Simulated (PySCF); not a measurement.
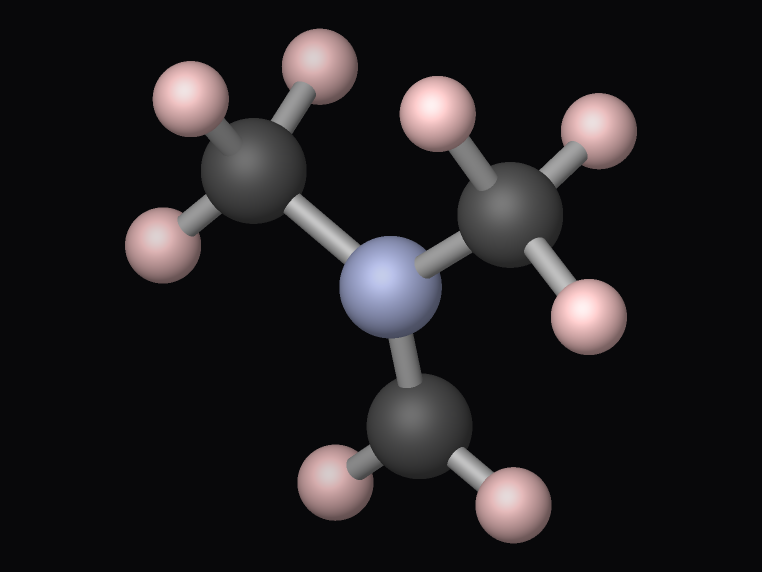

Every bond is drawn as one stick, whatever its order. Colours: carbon dark grey, nitrogen light blue, hydrogen pink.

The species has charge +1 and is a spin singlet. Geometry: a distorted geometry made from a computed GFN2-xTB structure, not a minimum.

> Give the formula.

C3H8N(+), 12 atoms: 3 carbon, 8 hydrogen and 1 nitrogen.

> What is its SMILES?

C=[N+](C)C

> Does it have rings?

It has no ring.

The PBE0/pcSseg-1 NMR shielding run behind this (12 atoms in its input) took 6 s of wall time on one thread (processor not recorded).
